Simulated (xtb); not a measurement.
## Geometry relaxation, with input and output: BSiPH₇O (charge −1) (part 1 of 2)

BSiPH₇O, charge −1, SMILES [SiH3]O[BH2-]P, computed with GFN2-xTB (xtb 6.7.1).

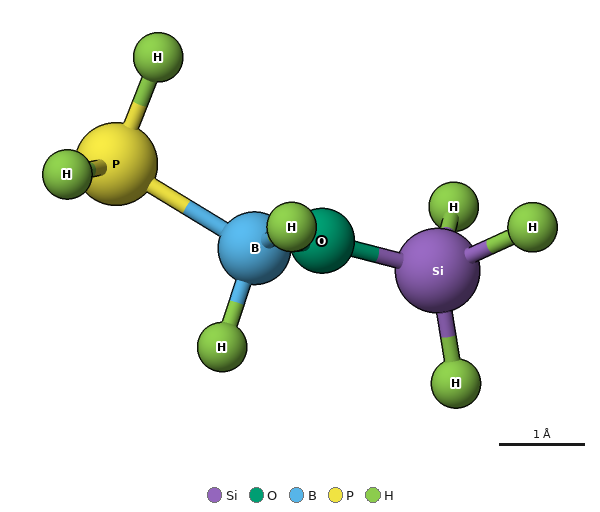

Figure 1. The structure as given in the input (ball-and-stick view, seen at a tilt).

### Input file (input.xyz)
```
11

Si    -0.064390     1.823220     0.743900
O      0.022690     0.331430     0.419300
B     -0.387290    -0.655600    -0.447470
P      0.505710    -2.314440     0.035560
H      0.357980     2.686170    -0.361140
H      0.978660     2.165730     1.792970
H     -1.280220     2.270050     1.215710
H     -1.581880    -0.889880    -0.238230
H     -0.329860    -0.465670    -1.558410
H      0.044250    -3.114780    -1.039380
H      1.706490    -2.065340    -0.621040
```

### File .CHRG
```
-1
```

### File .UHF
```
0
```

Hardware: 1 thread of Intel Xeon @ 2.70GHz, 189 GiB of memory available, shared host.

Launched with:
```bash
xtb input.xyz --opt crude | tee out.txt
```

### The program's output
```
* xtb version 6.7.1
   ID    Z sym.   atoms
    1   14 Si     1
    2    8 O      2
    3    5 B      3
    4   15 P      4
    5    1 H      5-11

           -------------------------------------------------
          |                Calculation Setup                |
           -------------------------------------------------

          program call               : xtb input.xyz --opt crude
          coordinate file            : input.xyz
          omp threads                :                     1

           -------------------------------------------------
          |                 G F N 2 - x T B                 |
           -------------------------------------------------

      * Hamiltonian:
        H0-scaling (s, p, d)           1.850000    2.230000    2.230000
        zeta-weighting                 0.500000
      * Dispersion:
        s8                             2.700000
        a1                             0.520000
        a2                             5.000000
        s9                             5.000000
      * Repulsion:
        kExp                           1.500000    1.000000
        rExp                           1.000000
      * Coulomb:
        alpha                          2.000000
        third order                    shell-resolved
        anisotropic                    true
        a3                             3.000000
        a5                             4.000000
        cn-shift                       1.200000
        cn-exp                         4.000000
        max-rad                        5.000000

          ...................................................
          :                      SETUP                      :
          :.................................................:
          :  # basis functions                  35          :
          :  # atomic orbitals                  33          :
          :  # shells                           17          :
          :  # electrons                        26          :
          :  max. iterations                   250          :
          :  Hamiltonian                  GFN2-xTB          :
          :  restarted?                      false          :
          :  GBSA solvation                  false          :
          :  PC potential                    false          :
          :  electronic temp.          300.0000000     K    :
          :  accuracy                    1.0000000          :
          :  -> integral cutoff          0.2500000E+02      :
          :  -> integral neglect         0.1000000E-07      :
          :  -> SCF convergence          0.1000000E-05 Eh   :
          :  -> wf. convergence          0.1000000E-03 e    :
          :  Broyden damping             0.4000000          :
          :  net charge                         -1          :
          :  unpaired electrons                  0          :
          ...................................................

 iter      E             dE          RMSdq      gap      omega  full diag
   1    -13.1452520 -0.131453E+02  0.953E+00    3.50       0.0  T
   2    -13.5029361 -0.357684E+00  0.691E+00    4.55       1.0  T
   3    -13.5289015 -0.259654E-01  0.371E+00    4.17       1.0  T
   4    -13.5220025  0.689898E-02  0.229E+00    4.26       1.0  T
   5    -13.5373570 -0.153545E-01  0.599E-01    4.12       1.0  T
   6    -13.5374041 -0.471014E-04  0.251E-01    4.12       1.0  T
   7    -13.5374633 -0.591913E-04  0.867E-02    4.14       1.0  T
   8    -13.5374818 -0.184519E-04  0.482E-02    4.14       1.0  T
   9    -13.5374858 -0.407150E-05  0.122E-02    4.13       2.5  T
  10    -13.5374858  0.473951E-07  0.667E-03    4.13       4.5  T
  11    -13.5374859 -0.105196E-06  0.135E-03    4.13      22.3  T
  12    -13.5374859 -0.550434E-09  0.439E-04    4.13      68.7  T
  13    -13.5374859  0.937384E-11  0.151E-04    4.13     199.4  T

   *** convergence criteria satisfied after 13 iterations ***

         #    Occupation            Energy/Eh            Energy/eV
      -------------------------------------------------------------
         1        2.0000           -0.5882185             -16.0062
       ...           ...                  ...                  ...
         7        2.0000           -0.2900084              -7.8915
         8        2.0000           -0.2776714              -7.5558
         9        2.0000           -0.2715742              -7.3899
        10        2.0000           -0.2589955              -7.0476
        11        2.0000           -0.2451016              -6.6696
        12        2.0000           -0.2037785              -5.5451
        13        2.0000           -0.1758398              -4.7848 (HOMO)
        14                         -0.0239960              -0.6530 (LUMO)
        15                         -0.0063132              -0.1718
        16                          0.0023520               0.0640
        17                          0.0250985               0.6830
        18                          0.0439199               1.1951
       ...                                ...                  ...
        33                          1.2643609              34.4050
      -------------------------------------------------------------
                  HL-Gap            0.1518438 Eh            4.1319 eV
             Fermi-level           -0.0999179 Eh           -2.7189 eV

 SCC (total)                   0 d,  0 h,  0 min,  0.014 sec
 SCC setup                      ...        0 min,  0.000 sec (  2.050%)
 Dispersion                     ...        0 min,  0.000 sec (  0.488%)
 classical contributions        ...        0 min,  0.000 sec (  0.238%)
 integral evaluation            ...        0 min,  0.002 sec ( 14.742%)
 iterations                     ...        0 min,  0.008 sec ( 53.489%)
 molecular gradient             ...        0 min,  0.004 sec ( 27.867%)
 printout                       ...        0 min,  0.000 sec (  0.990%)

         :::::::::::::::::::::::::::::::::::::::::::::::::::::
         ::                     SUMMARY                     ::
         :::::::::::::::::::::::::::::::::::::::::::::::::::::
         :: total energy             -13.415955213229 Eh    ::
         :: gradient norm              0.101597327805 Eh/a0 ::
         :: HOMO-LUMO gap              4.131881385308 eV    ::
         ::.................................................::
         :: SCC energy               -13.537482410848 Eh    ::
         :: -> isotropic ES            0.165167568217 Eh    ::
         :: -> anisotropic ES         -0.005352586046 Eh    ::
         :: -> anisotropic XC          0.003255063538 Eh    ::
         :: -> dispersion             -0.009025480128 Eh    ::
         :: repulsion energy           0.121527197619 Eh    ::
         :: add. restraining           0.000000000000 Eh    ::
         :: total charge              -1.000000000000 e     ::
         :::::::::::::::::::::::::::::::::::::::::::::::::::::

      -----------------------------------------------------------
     |                   =====================                   |
     |                        A N C O P T                        |
     |                   =====================                   |
     |               Approximate Normal Coordinate               |
     |                Rational Function Optimizer                |
      -----------------------------------------------------------
      -----------------------------------------------------------
     |                   =====================                   |
     |                        A N C O P T                        |
     |                   =====================                   |
     |               Approximate Normal Coordinate               |
     |                Rational Function Optimizer                |
      -----------------------------------------------------------

          ...................................................
          :                      SETUP                      :
          :.................................................:
          :   optimization level             crude          :
          :   max. optcycles                   200          :
          :   ANC micro-cycles                  20          :
          :   degrees of freedom                27          :
          :.................................................:
          :   RF solver                   davidson          :
          :   write xtbopt.log                true          :
          :   linear?                        false          :
          :   energy convergence         0.5000000E-03 Eh   :
          :   grad. convergence          0.1000000E-01 Eh/α :
          :   maxmium RF displ.          1.0000000          :
          :   Hlow (freq-cutoff)         0.1000000E-01      :
          :   Hmax (freq-cutoff)         5.0000000          :
          :   S6 in model hess.         20.0000000          :
          ...................................................

generating ANC from exact Hessian ...
Using Lindh-Hessian (1995)
 Shifting diagonal of input Hessian by    8.3077604870665078E-003
 Lowest  eigenvalues of input Hessian
    0.000000    0.000000    0.000000    0.000000    0.000000    0.000000
    0.010000    0.010246    0.013739    0.019191    0.021543    0.025795
    0.027530    0.033308    0.035044    0.037897    0.045224    0.052807
 Highest eigenvalues
    0.666668    0.720301    0.811023    0.911559    1.200665    2.445290

........................................................................
.............................. CYCLE    1 ..............................
........................................................................

 iter      E             dE          RMSdq      gap      omega  full diag
   1    -13.5374859 -0.135375E+02  0.765E-05    4.13       0.0  T
   2    -13.5374859 -0.191047E-10  0.383E-05    4.13     786.4  T
   3    -13.5374859 -0.476774E-11  0.167E-05    4.13    1803.3  T
     SCC iter.                  ...        0 min,  0.002 sec
     gradient                   ...        0 min,  0.003 sec
 * total energy  :   -13.4159552 Eh     change       -0.9100631E-10 Eh
   gradient norm :     0.1015972 Eh/α   predicted     0.0000000E+00 (-100.00%)
   displ. norm   :     0.2892199 α      lambda       -0.2088366E-01
   maximum displ.:     0.1256139 α      in ANC's #8, #16, #14, ...

........................................................................
.............................. CYCLE    2 ..............................
........................................................................

 iter      E             dE          RMSdq      gap      omega  full diag
   1    -13.5291592 -0.135292E+02  0.708E-01    4.20       0.0  T
   2    -13.5293075 -0.148243E-03  0.460E-01    4.18       1.0  T
   3    -13.5293146 -0.715128E-05  0.140E-01    4.18       1.0  T
   4    -13.5293195 -0.481454E-05  0.660E-02    4.17       1.0  T
   5    -13.5293275 -0.800658E-05  0.260E-02    4.17       1.2  T
   6    -13.5293275 -0.173929E-07  0.122E-02    4.18       2.5  T
   7    -13.5293276 -0.167074E-06  0.651E-03    4.18       4.6  T
   8    -13.5293277 -0.252088E-07  0.154E-03    4.18      19.6  T
   9    -13.5293277 -0.103499E-08  0.717E-04    4.18      42.0  T
  10    -13.5293277 -0.388091E-09  0.131E-04    4.18     229.4  T
     SCC iter.                  ...        0 min,  0.005 sec
     gradient                   ...        0 min,  0.003 sec
 * total energy  :   -13.4292063 Eh     change       -0.1325110E-01 Eh
   gradient norm :     0.0376536 Eh/α   predicted    -0.1131527E-01 ( -14.61%)
   displ. norm   :     0.1640589 α      lambda       -0.3919412E-02
   maximum displ.:     0.0662953 α      in ANC's #5, #8, #10, ...

........................................................................
.............................. CYCLE    3 ..............................
........................................................................

 iter      E             dE          RMSdq      gap      omega  full diag
   1    -13.5253656 -0.135254E+02  0.342E-01    4.21       0.0  T
   2    -13.5254500 -0.843627E-04  0.266E-01    4.20       1.0  T
   3    -13.5254554 -0.537844E-05  0.137E-01    4.20       1.0  T
   4    -13.5254499  0.545871E-05  0.809E-02    4.19       1.0  T
   5    -13.5254609 -0.110176E-04  0.212E-02    4.20       1.4  T
   6    -13.5254610 -0.345751E-07  0.595E-03    4.20       5.1  T
   7    -13.5254610 -0.470345E-07  0.459E-03    4.20       6.6  T
   8    -13.5254610 -0.156173E-07  0.865E-04    4.20      34.9  T
   9    -13.5254610 -0.445592E-09  0.315E-04    4.20      95.7  T
     SCC iter.                  ...        0 min,  0.004 sec
     gradient                   ...        0 min,  0.003 sec
 * total energy  :   -13.4314987 Eh     change       -0.2292434E-02 Eh
   gradient norm :     0.0127149 Eh/α   predicted    -0.2012452E-02 ( -12.21%)
   displ. norm   :     0.0671678 α      lambda       -0.3735636E-03
   maximum displ.:     0.0325832 α      in ANC's #4, #11, #1, ...

........................................................................
.............................. CYCLE    4 ..............................
........................................................................

 iter      E             dE          RMSdq      gap      omega  full diag
   1    -13.5246647 -0.135247E+02  0.142E-01    4.23       0.0  T
   2    -13.5246720 -0.729112E-05  0.106E-01    4.23       1.0  T
   3    -13.5246718  0.216167E-06  0.372E-02    4.23       1.0  T
   4    -13.5246719 -0.118808E-06  0.256E-02    4.23       1.2  T
   5    -13.5246731 -0.113328E-05  0.639E-03    4.23       4.7  T
   6    -13.5246731 -0.552371E-08  0.187E-03    4.23      16.1  T
   7    -13.5246731 -0.835909E-09  0.912E-04    4.23      33.0  T
   8    -13.5246731 -0.661055E-09  0.243E-04    4.23     124.0  T
     SCC iter.                  ...        0 min,  0.004 sec
     gradient                   ...        0 min,  0.003 sec
 * total energy  :   -13.4317146 Eh     change       -0.2158403E-03 Eh
   gradient norm :     0.0068990 Eh/α   predicted    -0.1876250E-03 ( -13.07%)
   displ. norm   :     0.0519795 α      lambda       -0.1085376E-03
   maximum displ.:     0.0206219 α      in ANC's #1, #10, #4, ...

   *** GEOMETRY OPTIMIZATION CONVERGED AFTER 4 ITERATIONS ***

------------------------------------------------------------------------
 total energy gain   :        -0.0157594 Eh       -9.8892 kcal/mol
 total RMSD          :         0.1348202 a0        0.0713 Å
 total power (kW/mol):       -10.3440568 (step)-1083.7050 (real)
------------------------------------------------------------------------
```

Time and hardware: the xtb run behind this (11 atoms in its input) took 0.12 s on one thread of Intel Xeon at 2.7 GHz. The machine was shared with other jobs.
